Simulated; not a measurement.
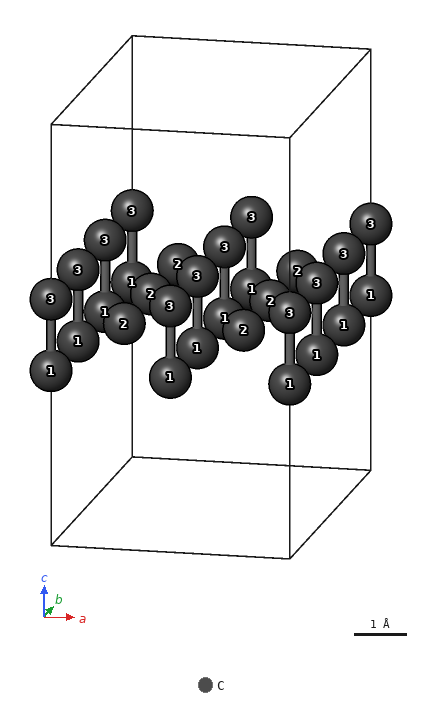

Fig. 1: The input geometry (ball-and-stick view of the 2 × 3 repeat of the cell, with the vacuum cut short, seen slightly off an axis; atoms are numbered from 1 in the order of the input). An atom can appear more than once, as a periodic image.

# C: single-point calculation

- system: C (slab, 3 atoms in the cell)
- method: DFT, PBE, paw_fr, spin-orbit coupling

The run did not end well. Figures and captions count atoms from 1; the log counts them from 0 in places.

## Input file
```yaml
crystal:
  lattice:
    - [2.3734386239, 0.0, 0.0]
    - [0.0, 2.3734386239, 0.0]
    - [0.0, 0.0, 18.3734]
  atoms:
    - { symbol: C, position: [0.0, 0.0, 0.4610789286] }
    - { symbol: C, position: [0.5, 0.5, 0.500003237] }
    - { symbol: C, position: [0.0, 0.0, 0.5389178344] }
  periodic: [true, true, false]
  symmetry: { detect: false }
kpoints:
  mp_grid: { grid: [17, 17, 1] }
scf:
  occupations: { method: fermi_dirac, width: 0.05 }
  convergence: { dr2_threshold: 1.0e-11 }
hamiltonian:
  xc: pbe
  pseudopotentials: { kind: paw_fr }
output:
  forces: true
  stress: true
  eigenvalues: true
magnetization:
  noncollinear: true
  spin_orbit: true
```

Command:
```bash
dft run input.yaml --threads 1 --pin off --max-ram 3584MiB --backend cpu --events-out ev --progress --plain --runs-dir out
```

## Log
```
Warning: crystal.periodic: the lattice vector that does not repeat stood 0.000° off the slab's normal, 18.373 Å along it as the deck builds it. The run solves the slab on a vector along the normal, 26.660 Å long, with every atom where it was (on the deck's vector they left 16.94 Å outside them, and the widest stretch free of ions among them is 0.72 Å). A fractional position that the run reports is one of the run's cell, which starts as this one, and not of the deck's: it goes into a deck with that cell's vectors. The slab on that cell runs as it stands in a deck that lists each atom with its symbol and moment, types crystal.periodic and leaves out crystal.checkpoint, crystal.saddle_side, crystal.structure_sha256, crystal.space_group, crystal.setting, crystal.reduce_to_primitive, crystal.supercell, crystal.defects and each atom's wyckoff. Where those keys changed the vectors of the plane, lay the indices of each lattice_plane and lattice_line anew on these rows. Along the normal they count this vector already. An outside_sphere can name other atoms there (type this run's as sites). In the order of the run's atom list the slab is: crystal.lattice: [[2.3734386239, 0.0, 0.0], [0.0, 2.3734386239, 0.0], [0.0, 0.0, 26.66033070365144]]; position: [0.0, 0.0, 0.3177600338460528]; position: [0.5, 0.5, 0.344585353303122]; position: [0.0, 0.0, 0.37140398026678645];
crystal.periodic: the lattice vector that does not repeat stood 0.000° off the slab's normal, 18.373 Å along it as the deck builds it. The run solves the slab on a vector along the normal, 26.660 Å long, with every atom where it was (on the deck's vector they left 16.94 Å outside them, and the widest stretch free of ions among them is 0.72 Å). A fractional position that the run reports is one of the run's cell, which starts as this one, and not of the deck's: it goes into a deck with that cell's vectors. The slab on that cell runs as it stands in a deck that lists each atom with its symbol and moment, types crystal.periodic and leaves out crystal.checkpoint, crystal.saddle_side, crystal.structure_sha256, crystal.space_group, crystal.setting, crystal.reduce_to_primitive, crystal.supercell, crystal.defects and each atom's wyckoff. Where those keys changed the vectors of the plane, lay the indices of each lattice_plane and lattice_line anew on these rows. Along the normal they count this vector already. An outside_sphere can name other atoms there (type this run's as sites). In the order of the run's atom list the slab is: crystal.lattice: [[2.3734386239, 0.0, 0.0], [0.0, 2.3734386239, 0.0], [0.0, 0.0, 26.66033070365144]]; position: [0.0, 0.0, 0.3177600338460528]; position: [0.5, 0.5, 0.344585353303122]; position: [0.0, 0.0, 0.37140398026678645];
Engine: dft, aarch64-unknown-linux-gnu
Pseudopotentials: kind: paw_fr
Pseudopotential: C, paw_fr, valence charge 4, recommended cutoff 420 eV (normal), C.paw#standard-fr
Functional definition: PBE
  parameter kappa = 0.804
  parameter beta = 0.06672455060314922
  exchange = pbe_x(kappa = kappa, mu = beta*pi^2/3)
  correlation = pbe_c(beta = beta)
non-collinear run that drives no moment, with spin-orbit: no starting moment large enough to seed its density (crystal.atoms[].spin), no starting occupations that ask for one, no magnetisation constraint and no magnetic field, so the semilocal B_xc is pinned to zero
Crystal: 3 atoms, lattice volume = 150.183 Å³
Basis set: ecut = 420 eV, 2869 PW (Γ), exchange–correlation on 32×32×360 points (8 copies of the dense FFT grid, shifted against one another)
Bands: 20, of which v1, the nominal top of the filled ones, is band 12 counted from 1 (11 counted from 0)
Symmetry: 1 space group operations
k-points: 289
Projection manifold: j_resolved (fully-relativistic pseudo-atomic orbitals)
Non-local potential: C, projectors of the file, l = 0: 2, l = 1: 4, l = 2: 2
PAW form: soft (Blöchl's): semilocal exchange-correlation on the pseudo side does not see the compensation charge
PAW one-centre angular grid: C, 110 points (default); XC on 64 Gauss nodes
Initial density: superposition of atomic densities (neutral atoms: chi_scale 0, normalization atom)
Initial wavefunctions: pseudopotential atomic-orbital guess
Functional: x = pbe(κ = 0.804, μ = 0.2195149727645171), c = pbe(β = 0.06672455060314922)
SCF iter   1: F=—  HF=-742.457181 eV  |F-HF|=—  |Δ(HF+E_count)|=         —  Δρ=3.19e-2  dr2=9.67e-1  dr2_m=3.23e-12 (ungated)  ethr=3.10e-3  |M|=1.11e-7 ∫|m|=3.57e-6 μB  |m|>n=0.0e0 m-floor=0.0e0 τ_xc=0.0e0  β_m=1.00  ⟨swp⟩=14.6  Hψ=61781  notcnv=0  defer=100
preconditioner: auto → LDOS  [metal: Δε(μ)=0.111 eV  Ē_g=13.005 eV  σ=0.050 eV  W_gap=0.41  n_scr=14 (ndim 8)  ℏωp=10.5 eV  f_vac=0.791  D(μ)=0.67/eV (n_scr^D=6)  β→1.0]
spin=Noncollinear: LDOS preconditioning applied to the charge; magnetization (m_x, m_y, m_z) channels mix plain (no charge-response kernel on spin).
SCF iter   2: F=—  HF=-742.298755 eV  |F-HF|=—  |Δ(HF+E_count)|=   1.58e-1  Δρ=1.08e-2  dr2=1.71e-1  dr2_m=4.20e-12 (ungated)  ethr=3.10e-3  |M|=1.85e-7 ∫|m|=1.90e-6 μB  |m|>n=0.0e0 m-floor=0.0e0 τ_xc=0.0e0  β_m=0.91  ⟨swp⟩=3.7  Hψ=16173  notcnv=0  defer=786
SCF iter   3: F=—  HF=-742.264026 eV  |F-HF|=—  |Δ(HF+E_count)|=   3.47e-2  Δρ=3.34e-3  dr2=2.10e-2  dr2_m=2.84e-11 (ungated)  ethr=1.43e-3  |M|=3.42e-8 ∫|m|=9.80e-6 μB  |m|>n=0.0e0 m-floor=0.0e0 τ_xc=0.0e0  β_m=0.77  ⟨swp⟩=3.4  Hψ=12749  notcnv=0  defer=786
SCF iter   4: F=—  HF=-742.256969 eV  |F-HF|=—  |Δ(HF+E_count)|=   7.06e-3  Δρ=6.83e-4  dr2=6.92e-4  dr2_m=1.89e-11 (ungated)  ethr=1.75e-4  |M|=8.06e-8 ∫|m|=4.22e-6 μB  |m|>n=0.0e0 m-floor=0.0e0 τ_xc=0.0e0  β_m=0.78  ⟨swp⟩=3.0  Hψ=12827  notcnv=0  defer=770
SCF iter   5: F=—  HF=-742.256858 eV  |F-HF|=—  |Δ(HF+E_count)|=   1.11e-4  Δρ=1.03e-4  dr2=2.09e-5  dr2_m=2.31e-12 (ungated)  ethr=5.77e-6  |M|=1.99e-8 ∫|m|=1.02e-6 μB  |m|>n=0.0e0 m-floor=0.0e0 τ_xc=0.0e0  β_m=0.81  ⟨swp⟩=3.2  Hψ=12280  notcnv=0  defer=770
SCF iter   6: F=—  HF=-742.256875 eV  |F-HF|=—  |Δ(HF+E_count)|=   1.78e-5  Δρ=2.10e-5  dr2=4.74e-7  dr2_m=3.10e-13 (ungated)  ethr=1.74e-7  |M|=7.36e-8 ∫|m|=1.62e-7 μB  |m|>n=0.0e0 m-floor=0.0e0 τ_xc=0.0e0  β_m=0.91  ⟨swp⟩=3.7  Hψ=11961  notcnv=0  defer=770
```

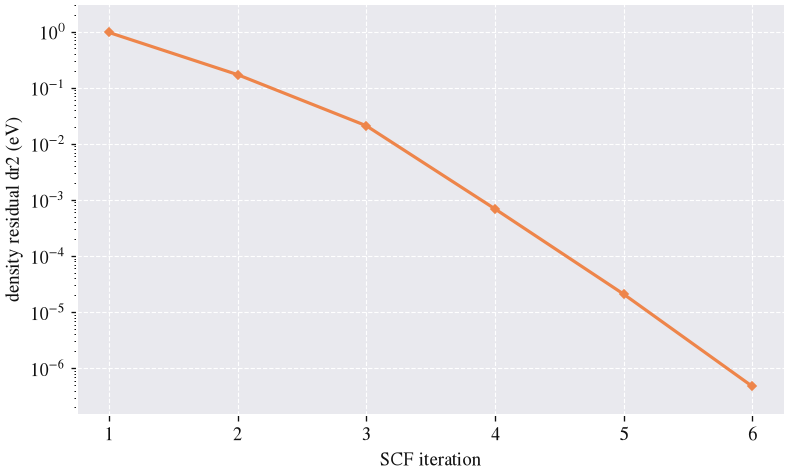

Fig. 2: Convergence of the self-consistent field: density residual dr2 against the SCF iteration. The run ended after 6 iterations.

## Outcome

```tsv
quantity	value
outcome	stopped at the time limit
hardware	1 thread of Arm Neoverse V2, 24 GiB of memory available, shared host
wall time	2.2 min
peak memory	1.6 GiB
```

## Diagnosis

Settings chosen away from the usual ones: scf.convergence.dr2_threshold = 1e-11, hamiltonian.pseudopotentials = {"kind": "paw_fr"}, magnetization = {"noncollinear": true, "spin_orbit": true}, crystal.symmetry = {"detect": false}. The run was cut off by its time limit, so the output is incomplete.
